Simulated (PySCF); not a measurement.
```tsv
atom	x (Å)	y (Å)	z (Å)
Ge	0.3739	1.8407	0.2033
H	0.3980	1.9411	1.7458
H	1.8229	1.8923	-0.3319
C	-0.7355	3.2160	-0.5914
H	-0.3709	4.2153	-0.3125
H	-1.7720	3.1048	-0.2434
H	-0.7191	3.1236	-1.6864
O	-0.4186	0.3242	-0.3077
C	-0.0260	-1.0006	0.0193
C	-0.1084	-1.2247	1.5280
C	-1.0273	-1.8981	-0.7005
C	1.3881	-1.2796	-0.4871
H	0.1066	-2.2730	1.7841
H	0.6166	-0.5944	2.0668
H	-1.1160	-0.9760	1.8932
H	-2.0464	-1.6755	-0.3520
H	-0.8149	-2.9624	-0.5191
H	-0.9886	-1.7079	-1.7830
H	2.1302	-0.6517	0.0309
H	1.4529	-1.0672	-1.5648
H	1.6677	-2.3309	-0.3211
```

Geometry: PBE0-D3(BJ)/def2-SVP.

The calculation used B3LYP/def2-SVPD, SCF density, gas phase (PySCF 2.14.0).

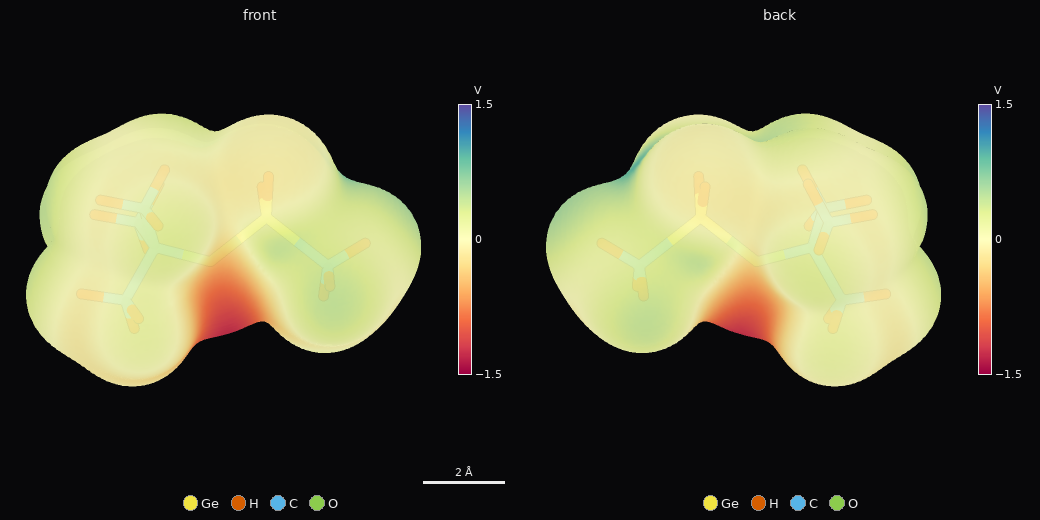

C₅H₁₄GeO (GeH2Me(OtBu)). The molecular electrostatic potential painted on the density surface at 0.001 e/bohr³, seen from the front and from behind; the colour scale runs from red (negative) to blue (positive).

Q: Where is the surface potential most negative and most positive?

A: The most negative region (about −1.2 V, or −28 kcal/mol for a unit charge) lies over O8, the most positive (about +0.9 V, or +21 kcal/mol for a unit charge) over Ge1. O8 is a likely acceptor of a hydrogen bond.

Timing: the TDDFT B3LYP/def2-SVPD run behind this (21 atoms in its input) took 50 s on 2 threads of Intel Xeon 6975P-C, with a peak memory of 1.7 GiB. The host was shared with other jobs, which can slow a run.
